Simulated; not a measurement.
Run report: Mg30YO32, single-point calculation (part 1 of 2)

- system: Mg30YO32 (defect cell, 63 atoms in the cell)
- method: DFT, HSE06, PAW, plane waves (unnamed code)

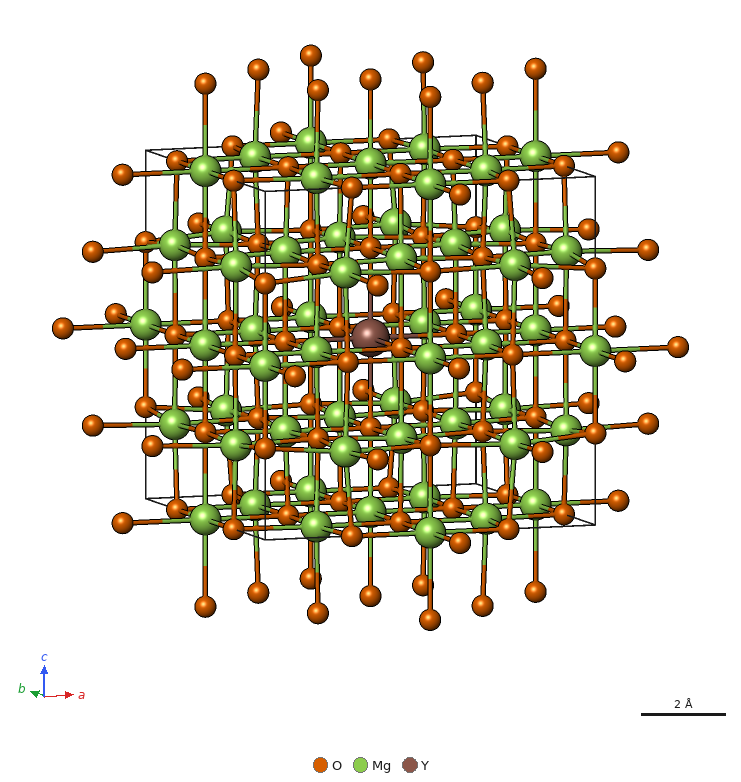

Fig. 1: The input geometry (ball-and-stick view of the cell of the calculation, seen slightly off an axis; bonded neighbours outside the cell are drawn too).

### Input file
```yaml
crystal:
  lattice:
    - [8.428808, 0.000000, 0.000000]
    - [0.000000, 8.428808, 0.000000]
    - [0.000000, 0.000000, 8.428808]
  atoms:
    - { symbol: O, position: [0.263041, 0.000180, 0.999677], spin: 0.077 }
    - { symbol: O, position: [0.250418, 0.000185, 0.499732] }
    - { symbol: O, position: [0.250396, 0.500251, 0.999643] }
    - { symbol: O, position: [0.241158, 0.500187, 0.499708], spin: 0.077 }
    - { symbol: O, position: [0.736602, 0.000021, 0.999506], spin: 0.077 }
    - { symbol: O, position: [0.749256, 0.000021, 0.499379] }
    - { symbol: O, position: [0.749280, 0.499889, 0.999531] }
    - { symbol: O, position: [0.758493, 0.500045, 0.499479], spin: 0.077 }
    - { symbol: O, position: [0.999942, 0.263262, 0.999677], spin: 0.077 }
    - { symbol: O, position: [0.999872, 0.250682, 0.499725] }
    - { symbol: O, position: [0.999754, 0.736807, 0.999511], spin: 0.077 }
    - { symbol: O, position: [0.999785, 0.749529, 0.499391] }
    - { symbol: O, position: [0.499941, 0.250645, 0.999654] }
    - { symbol: O, position: [0.499938, 0.241450, 0.499697], spin: 0.077 }
    - { symbol: O, position: [0.499670, 0.749553, 0.999517] }
    - { symbol: O, position: [0.499726, 0.758770, 0.499494], spin: 0.077 }
    - { symbol: O, position: [0.999925, 0.000189, 0.262825], spin: 0.077 }
    - { symbol: O, position: [0.999752, 0.000015, 0.736273], spin: 0.077 }
    - { symbol: O, position: [0.999894, 0.500248, 0.250116] }
    - { symbol: O, position: [0.999758, 0.499901, 0.749068] }
    - { symbol: O, position: [0.499990, 0.000162, 0.250111] }
    - { symbol: O, position: [0.499660, 0.000040, 0.749056] }
    - { symbol: O, position: [0.499911, 0.500218, 0.240932], spin: 0.077 }
    - { symbol: O, position: [0.499764, 0.500014, 0.758256], spin: 0.077 }
    - { symbol: O, position: [0.250484, 0.250774, 0.250260] }
    - { symbol: O, position: [0.250418, 0.250681, 0.749196] }
    - { symbol: O, position: [0.250419, 0.749719, 0.250154] }
    - { symbol: O, position: [0.250204, 0.749535, 0.749024] }
    - { symbol: O, position: [0.749422, 0.250688, 0.250162] }
    - { symbol: O, position: [0.749246, 0.250468, 0.749006] }
    - { symbol: O, position: [0.749262, 0.749527, 0.249952] }
    - { symbol: O, position: [0.749209, 0.749453, 0.748946] }
    - { symbol: Mg, position: [0.999809, 0.000071, 0.499585] }
    - { symbol: Mg, position: [0.999818, 0.500067, 0.999591] }
    - { symbol: Mg, position: [0.999843, 0.500130, 0.499614] }
    - { symbol: Mg, position: [0.499855, 0.000089, 0.999610] }
    - { symbol: Mg, position: [0.499808, 0.000093, 0.499583] }
    - { symbol: Mg, position: [0.499855, 0.500128, 0.999599] }
    - { symbol: Mg, position: [0.243178, 0.243400, 0.999510] }
    - { symbol: Mg, position: [0.242674, 0.242914, 0.499888] }
    - { symbol: Mg, position: [0.242732, 0.757127, 0.999612] }
    - { symbol: Mg, position: [0.242570, 0.757351, 0.499573] }
    - { symbol: Mg, position: [0.756868, 0.243056, 0.999617] }
    - { symbol: Mg, position: [0.757054, 0.242896, 0.499602] }
    - { symbol: Mg, position: [0.756680, 0.756937, 0.999669] }
    - { symbol: Mg, position: [0.757027, 0.757287, 0.499330] }
    - { symbol: Mg, position: [0.243029, 0.000047, 0.242828] }
    - { symbol: Mg, position: [0.242742, 0.000123, 0.756623] }
    - { symbol: Mg, position: [0.242651, 0.500404, 0.242396] }
    - { symbol: Mg, position: [0.242564, 0.500120, 0.756807] }
    - { symbol: Mg, position: [0.756849, 0.000113, 0.242607] }
    - { symbol: Mg, position: [0.756646, 0.000194, 0.756380] }
    - { symbol: Mg, position: [0.757066, 0.500100, 0.242405] }
    - { symbol: Mg, position: [0.757015, 0.499831, 0.756798] }
    - { symbol: Mg, position: [0.999785, 0.243354, 0.242912] }
    - { symbol: Mg, position: [0.999844, 0.243027, 0.756580] }
    - { symbol: Mg, position: [0.999804, 0.757126, 0.242509] }
    - { symbol: Mg, position: [0.999896, 0.756992, 0.756449] }
    - { symbol: Mg, position: [0.500141, 0.242934, 0.242431] }
    - { symbol: Mg, position: [0.499829, 0.242861, 0.756784] }
    - { symbol: Mg, position: [0.499814, 0.757319, 0.242349] }
    - { symbol: Mg, position: [0.499511, 0.757323, 0.756822] }
    - { symbol: Y, position: [0.499824, 0.500156, 0.499637], spin: 0.077 }
  symmetry: { detect: false }
kpoints:
  mp_grid: { grid: [1, 1, 1], shift: [0.25, 0.25, 0.25] }
hamiltonian:
  xc: hse06
magnetization:
  spin_polarized: true
scf:
  occupations: { method: fermi_dirac, width: 0.01 }
output:
  forces: true
  eigenvalues: true
  populations: true
  eigenstates: { kpoints: [[0.25, 0.25, 0.25]], e_range: [-6.0, 6.0], localisation: true }
```

Launched with:
```bash
dft run in.yaml --threads 8 --pin off --max-ram 15200MiB --runs-dir r --events-out ev --progress --plain
```

### The program's output
```
Pseudopotentials: kind: paw
Functional definition: HSE06
  parameter a = 0.25
  parameter omega = 0.11/bohr
  exchange = pbe_x - a*pbe_x_sr(omega) + a*exact_x_sr(omega)
  correlation = pbe_c
Crystal: 63 atoms, lattice volume = 598.823 Å³
Basis set: ecut = 420 eV, 11753 PW (Γ), exchange–correlation on 120×120×120 points (8 copies of the dense FFT grid, shifted against one another)
Bands: 316, of which v1, the nominal top of the filled ones, is band 252 counted from 1 (251 counted from 0)
Symmetry: 1 space group operations
k-points: 1
Non-local potential: O, projectors of the file, l = 0: 2, l = 1: 2, l = 2: 1
Non-local potential: Mg, projectors of the file, l = 0: 3, l = 1: 2, l = 2: 1
Non-local potential: Y, projectors of the file, l = 0: 3, l = 1: 2, l = 2: 2, l = 3: 1
PAW form: soft (Blöchl's): semilocal exchange-correlation on the pseudo side does not see the compensation charge
PAW frozen core: O, regenerated for the run's functional, and the local potential with it (the file was generated under x = pbe(κ = 0.804, μ = 0.2195149727645171), c = pbe(β = 0.06672455060314922))
PAW frozen core: Mg, regenerated for the run's functional, and the local potential with it (the file was generated under x = pbe(κ = 0.804, μ = 0.2195149727645171), c = pbe(β = 0.06672455060314922))
PAW frozen core: Y, regenerated for the run's functional, and the local potential with it (the file was generated under x = pbe(κ = 0.804, μ = 0.2195149727645171), c = pbe(β = 0.06672455060314922))
PAW one-centre angular grid: O, 110 points (default); XC on 96 Gauss nodes
PAW one-centre angular grid: Mg, 110 points (default); XC on 96 Gauss nodes
PAW one-centre angular grid: Y, 590 points (default); XC on 64 Gauss nodes
Initial density: superposition of atomic densities (chi_scale 0.1, normalization cell, long waves kept (reshape's long-wave potential 0.12 eV rms))
Starting moments: Σ|m| = 1.001 μB on 13 of 63 sites
Initial wavefunctions: pseudopotential atomic-orbital guess
Functional: x = pbe(κ = 0.804, μ = 0.2195149727645171), c = pbe(β = 0.06672455060314922), warm-up for x = pbe(κ = 0.804, μ = 0.2195149727645171) + 0.25 (exact − pbe) at short range (hse, ω = 0.20786987370883472 Å⁻¹), c = pbe(β = 0.06672455060314922); HSE06 as pw.x's `hse` composes it (authors' and Libxc's form: `xc: wpbeh`)
iter 1 solved again at ethr=3.64e-3 eV; its pass at ethr=1.00e-1 eV (dr2=1.83e1 eV) is discarded
SCF iter   1: F=—  HF=-79809.344955 eV  |F-HF|=—  |Δ(HF+E_count)|=         —  Δρ=3.55e-2 (↑3.52e-2 ↓3.55e-2)  dr2=1.79e1  dr2_m=6.62e-2  M=0.991 μB ∫|m|=1.086 μB  β_m=0.30  ethr=3.64e-3  ⟨swp⟩=10.5  Hψ=3613  notcnv=0
preconditioner: auto → Kerker (q_TF=auto, 2.650 Å⁻¹)  [metal: Δε(μ)=0.002 eV  Ē_g=15.831 eV  σ=0.010 eV  W_gap=0.06  n_scr=178 (ndim 8)  ℏωp=24.5 eV  f_vac=0.002  D(μ)=50.28/eV (n_scr^D=618)]
spin=Collinear: Kerker preconditioning applied to the charge; magnetization (m = ρ↑ − ρ↓) channel mixes plain (no charge-response kernel on spin).
SCF iter   2: F=—  HF=-79808.082610 eV  |F-HF|=—  |Δ(HF+E_count)|=    1.26e0  Δρ=2.66e-2 (↑2.63e-2 ↓2.66e-2)  dr2=1.10e1  dr2_m=3.77e-2  M=1.000 μB ∫|m|=1.088 μB  β_m=0.30  ethr=3.55e-3  ⟨swp⟩=3.0  Hψ=1266  notcnv=0
iter 3 solved again at ethr=1.62e-4 eV; its pass at ethr=2.18e-3 eV (dr2=8.16e-1 eV) is discarded
SCF iter   3: F=—  HF=-79807.860954 eV  |F-HF|=—  |Δ(HF+E_count)|=   2.22e-1  Δρ=8.13e-3 (↑7.70e-3 ↓8.13e-3)  dr2=8.19e-1  dr2_m=2.74e-2  M=1.000 μB ∫|m|=1.084 μB  β_m=0.30  ethr=1.62e-4  ⟨swp⟩=20.0  Hψ=3230  notcnv=2
SCF iter   4: F=—  HF=-79807.620876 eV  |F-HF|=—  |Δ(HF+E_count)|=   2.40e-1  Δρ=5.80e-3 (↑4.90e-3 ↓5.80e-3)  dr2=5.50e-1  dr2_m=2.34e-2  M=1.000 μB ∫|m|=1.084 μB  β_m=0.30  ethr=1.62e-4  ⟨swp⟩=12.5  Hψ=1310  notcnv=0
SCF iter   5: F=—  HF=-79807.613554 eV  |F-HF|=—  |Δ(HF+E_count)|=   7.32e-3  Δρ=3.36e-3 (↑2.08e-3 ↓3.36e-3)  dr2=2.54e-1  dr2_m=1.47e-2  M=1.000 μB ∫|m|=1.084 μB  β_m=0.30  ethr=1.09e-4  ⟨swp⟩=5.0  Hψ=1615  notcnv=0
SCF iter   6: F=—  HF=-79807.630740 eV  |F-HF|=—  |Δ(HF+E_count)|=   1.72e-2  Δρ=1.64e-3 (↑1.64e-3 ↓1.63e-3)  dr2=1.03e-1  dr2_m=3.57e-3  M=1.000 μB ∫|m|=1.081 μB  β_m=0.30  ethr=5.05e-5  ⟨swp⟩=10.0  Hψ=1395  notcnv=0
SCF iter   7: F=—  HF=-79807.624462 eV  |F-HF|=—  |Δ(HF+E_count)|=   6.28e-3  Δρ=1.57e-3 (↑1.16e-3 ↓1.57e-3)  dr2=7.17e-2  dr2_m=3.59e-3  M=1.000 μB ∫|m|=1.082 μB  β_m=0.30  ethr=2.05e-5  ⟨swp⟩=10.0  Hψ=1432  notcnv=0
SCF iter   8: F=—  HF=-79807.609064 eV  |F-HF|=—  |Δ(HF+E_count)|=   1.54e-2  Δρ=1.94e-3 (↑8.00e-4 ↓1.94e-3)  dr2=4.86e-2  dr2_m=4.67e-3  M=1.000 μB ∫|m|=1.083 μB  β_m=0.30  ethr=1.42e-5  ⟨swp⟩=6.0  Hψ=1795  notcnv=0
SCF iter   9: F=—  HF=-79807.613996 eV  |F-HF|=—  |Δ(HF+E_count)|=   4.93e-3  Δρ=9.74e-4 (↑6.99e-4 ↓9.74e-4)  dr2=1.76e-2  dr2_m=9.35e-4  M=1.000 μB ∫|m|=1.082 μB  β_m=0.30  ethr=9.67e-6  ⟨swp⟩=6.5  Hψ=1343  notcnv=0
SCF iter  10: F=—  HF=-79807.614811 eV  |F-HF|=—  |Δ(HF+E_count)|=   8.15e-4  Δρ=1.12e-3 (↑4.60e-4 ↓1.12e-3)  dr2=1.34e-2  dr2_m=1.46e-3  M=1.000 μB ∫|m|=1.083 μB  β_m=0.30  ethr=3.49e-6  ⟨swp⟩=13.5  Hψ=1803  notcnv=0
SCF iter  11: F=—  HF=-79807.613883 eV  |F-HF|=—  |Δ(HF+E_count)|=   9.28e-4  Δρ=4.37e-4 (↑3.48e-4 ↓4.37e-4)  dr2=2.99e-3  dr2_m=3.42e-4  M=1.000 μB ∫|m|=1.083 μB  β_m=0.30  ethr=2.67e-6  ⟨swp⟩=10.5  Hψ=1424  notcnv=0
SCF iter  12: F=—  HF=-79807.614269 eV  |F-HF|=—  |Δ(HF+E_count)|=   3.86e-4  Δρ=3.00e-4 (↑2.83e-4 ↓3.00e-4)  dr2=1.49e-3  dr2_m=2.19e-4  M=1.000 μB ∫|m|=1.083 μB  β_m=0.30  ethr=5.95e-7  ⟨swp⟩=8.0  Hψ=1247  notcnv=0  defer=4
Mixer restart at iter 12: flushing history
spin-set hold released at iteration 12 (site moments contracting): the magnetisation degrees of freedom join the quasi-Newton model from the next iteration; the mixer history was flushed
SCF iter  13: F=—  HF=-79807.614768 eV  |F-HF|=—  |Δ(HF+E_count)|=   4.99e-4  Δρ=2.20e-4 (↑2.20e-4 ↓2.12e-4)  dr2=1.15e-3  dr2_m=1.10e-4  M=1.000 μB ∫|m|=1.084 μB  β_m=0.60  ethr=2.97e-7  ⟨swp⟩=6.0  Hψ=1180  notcnv=0
SCF iter  14: F=—  HF=-79807.615391 eV  |F-HF|=—  |Δ(HF+E_count)|=   6.23e-4  Δρ=5.59e-4 (↑8.07e-5 ↓5.59e-4)  dr2=2.74e-3  dr2_m=4.17e-4  M=1.000 μB ∫|m|=1.085 μB  β_m=0.46  ethr=2.29e-7  ⟨swp⟩=5.0  Hψ=1300  notcnv=0
SCF iter  15: F=—  HF=-79807.615308 eV  |F-HF|=—  |Δ(HF+E_count)|=   8.32e-5  Δρ=5.80e-5 (↑5.58e-5 ↓5.80e-5)  dr2=4.08e-4  dr2_m=3.61e-6  M=1.000 μB ∫|m|=1.086 μB  β_m=0.63  ethr=2.29e-7  ⟨swp⟩=3.0  Hψ=1157  notcnv=0
SCF iter  16: F=—  HF=-79807.615244 eV  |F-HF|=—  |Δ(HF+E_count)|=   6.37e-5  Δρ=7.56e-5 (↑3.26e-5 ↓7.56e-5)  dr2=2.41e-4  dr2_m=5.51e-6  M=1.000 μB ∫|m|=1.086 μB  β_m=0.74  ethr=8.10e-8  ⟨swp⟩=3.0  Hψ=1157  notcnv=0
SCF iter  17: F=—  HF=-79807.615223 eV  |F-HF|=—  |Δ(HF+E_count)|=   2.09e-5  Δρ=1.81e-4 (↑3.11e-5 ↓1.81e-4)  dr2=2.93e-4  dr2_m=3.91e-5  M=1.000 μB ∫|m|=1.086 μB  β_m=0.56  ethr=4.80e-8  ⟨swp⟩=4.0  Hψ=1195  notcnv=0
SCF iter  18: F=—  HF=-79807.615201 eV  |F-HF|=—  |Δ(HF+E_count)|=   2.19e-5  Δρ=8.32e-5 (↑1.79e-5 ↓8.32e-5)  dr2=5.66e-5  dr2_m=1.08e-5  M=1.000 μB ∫|m|=1.087 μB  β_m=0.78  ethr=4.80e-8  ⟨swp⟩=3.0  Hψ=1212  notcnv=0
Initial density: handed on by an earlier stage of this run
Starting moments: Σ|m| = 1.001 μB on 13 of 63 sites; this step starts from the density that it was given
Initial wavefunctions: those handed on with the density
Functional: x = pbe(κ = 0.804, μ = 0.2195149727645171) + 0.25 (exact − pbe) at short range (hse, ω = 0.20786987370883472 Å⁻¹), c = pbe(β = 0.06672455060314922); HSE06 as pw.x's `hse` composes it (authors' and Libxc's form: `xc: wpbeh`)
Exchange kernel: α = 0.2500, screened, ω = 0.2079 Å⁻¹, Wigner–Seitz truncation, v(0) = 811.1727 eV·Å³, q-mesh 1×1×1, nearest image of the exchange supercell L = 8.43 Å, pair-density grid 45×45×45, without the augmentation charges, whose exchange is taken in its separable form (sized by the pseudopotential files, 60×60×60 at the most), smooth part of the exchange summed in real space on grids 42×48
Frozen-core exchange: fock
preconditioner: auto → Kerker (q_TF=auto, 2.650 Å⁻¹)  [metal: Δε(μ)=0.005 eV  Ē_g=18.436 eV  σ=0.010 eV  W_gap=0.11  n_scr=178 (ndim 8)  ℏωp=24.5 eV  f_vac=0.006  D(μ)=49.37/eV (n_scr^D=586)]
spin=Collinear: Kerker preconditioning applied to the charge; magnetization (m = ρ↑ − ρ↓) channel mixes plain (no charge-response kernel on spin).
hybrid outer 1: dexx = +9.767e-2 eV, tail = 5.32e-2 eV
preconditioner: auto → Kerker (q_TF=auto, 2.650 Å⁻¹)  [metal: Δε(μ)=0.009 eV  Ē_g=18.429 eV  σ=0.010 eV  W_gap=0.21  n_scr=178 (ndim 8)  ℏωp=24.5 eV  f_vac=0.007  D(μ)=47.78/eV (n_scr^D=514)]
spin=Collinear: Kerker preconditioning applied to the charge; magnetization (m = ρ↑ − ρ↓) channel mixes plain (no charge-response kernel on spin).
hybrid outer 2: dexx = +9.620e-2 eV, tail = 9.99e0 eV, Δε = 1.50e-1 eV (about 4.46e-2 eV left of the loop's levels), ΔF = 7.05e-2 eV/Å (tail 9.27e0)
preconditioner: auto → none  [insulator: Δε(μ)=0.352 eV  Ē_g=18.429 eV  σ=0.010 eV  W_gap=1.00  n_scr=178 (ndim 8)  ℏωp=24.5 eV  f_vac=0.007  D(μ)=0.00/eV (n_scr^D=0)]
Mixer restart at iter 12: flushing history
Mixer restart at iter 32: flushing history
hybrid outer 3: dexx = +6.160e-3 eV, tail = 3.11e-1 eV, magnetization grown 1.1038 times (not accepted), Δε = 6.73e-2 eV (about 1.05e-2 eV left of the loop's levels), ΔF = 4.86e-2 eV/Å (tail 6.39e0)
preconditioner: auto → none  [insulator: Δε(μ)=0.363 eV  Ē_g=18.429 eV  σ=0.010 eV  W_gap=1.00  n_scr=178 (ndim 8)  ℏωp=24.5 eV  f_vac=0.007  D(μ)=0.00/eV (n_scr^D=0)]
SCF iter   2: F=—  HF=-79815.537760 eV  |F-HF|=—  |Δ(HF+E_count)|=   6.50e-9  Δρ=1.95e-6 (↑7.06e-7 ↓1.95e-6)  dr2=7.29e-9  dr2_m=8.68e-9  M=1.000 μB ∫|m|=1.207 μB  β_m=0.56  ethr=9.84e-12 (applied; sched 2.34e-12)  ⟨swp⟩=3.0  Hψ=1235  notcnv=0
SCF iter   3: F=—  HF=-79815.537760 eV  |F-HF|=—  |Δ(HF+E_count)|=   1.11e-8  Δρ=1.71e-6 (↑6.17e-7 ↓1.71e-6)  dr2=4.94e-8  dr2_m=2.72e-9  M=1.000 μB ∫|m|=1.207 μB  β_m=0.40  ethr=9.38e-12 (applied; sched 1.00e-12)  ⟨swp⟩=3.0  Hψ=1186  notcnv=0  recentre
SCF iter   4: F=—  HF=-79815.537760 eV  |F-HF|=—  |Δ(HF+E_count)|=   5.08e-9  Δρ=4.35e-7 (↑2.03e-7 ↓4.35e-7)  dr2=4.07e-9  dr2_m=3.95e-10  M=1.000 μB ∫|m|=1.207 μB  β_m=0.35  ethr=5.00e-12 (applied; sched 1.00e-12)  ⟨swp⟩=3.0  Hψ=1146  notcnv=0
SCF iter   5: F=—  HF=-79815.537760 eV  |F-HF|=—  |Δ(HF+E_count)|=  7.28e-11  Δρ=1.70e-7 (↑1.70e-7 ↓1.07e-7)  dr2=2.86e-9  dr2_m=6.81e-11  M=1.000 μB ∫|m|=1.207 μB  β_m=0.41  ethr=8.82e-12 (applied; sched 1.00e-12)  ⟨swp⟩=2.0  Hψ=1135  notcnv=0
SCF iter   6: F=—  HF=-79815.537760 eV  |F-HF|=—  |Δ(HF+E_count)|=   2.13e-8  Δρ=4.67e-7 (↑3.09e-7 ↓4.67e-7)  dr2=8.51e-10  dr2_m=7.76e-10  M=1.000 μB ∫|m|=1.207 μB  β_m=0.41  ethr=9.50e-12 (applied; sched 1.00e-12)  ⟨swp⟩=3.0  Hψ=1181  notcnv=0
SCF iter   7: F=—  HF=-79815.537760 eV  |F-HF|=—  |Δ(HF+E_count)|=  2.04e-10  Δρ=1.99e-7 (↑1.45e-7 ↓1.99e-7)  dr2=6.12e-10  dr2_m=1.04e-10  M=1.000 μB ∫|m|=1.207 μB  β_m=0.45  ethr=8.82e-12 (applied; sched 1.00e-12)  ⟨swp⟩=2.0  Hψ=1135  notcnv=0
SCF iter   8: F=—  HF=-79815.537760 eV  |F-HF|=—  |Δ(HF+E_count)|=  1.02e-10  Δρ=2.53e-7 (↑5.20e-8 ↓2.53e-7)  dr2=1.16e-9  dr2_m=1.10e-10  M=1.000 μB ∫|m|=1.207 μB  β_m=0.38  ethr=8.82e-12 (applied; sched 1.00e-12)  ⟨swp⟩=2.0  Hψ=1135  notcnv=0
SCF iter   9: F=—  HF=-79815.537760 eV  |F-HF|=—  |Δ(HF+E_count)|=  4.37e-11  Δρ=1.02e-7 (↑3.11e-8 ↓1.02e-7)  dr2=5.66e-10  dr2_m=1.97e-11  M=1.000 μB ∫|m|=1.207 μB  β_m=0.36  ethr=8.82e-12 (applied; sched 1.00e-12)  ⟨swp⟩=2.0  Hψ=1135  notcnv=0
SCF iter  10: F=—  HF=-79815.537760 eV  |F-HF|=—  |Δ(HF+E_count)|=   1.40e-9  Δρ=3.18e-7 (↑8.61e-8 ↓3.18e-7)  dr2=9.33e-10  dr2_m=2.08e-10  M=1.000 μB ∫|m|=1.207 μB  β_m=0.36  ethr=8.82e-12 (applied; sched 1.00e-12)  ⟨swp⟩=2.0  Hψ=1135  notcnv=0
```

A run of the HSE06 single point behind this (63 atoms in its input) took 29 s (wall time) on one NVIDIA GB200 GPU, with 8 threads of Arm Neoverse V2. The host was shared, and the unnamed code was a development build.
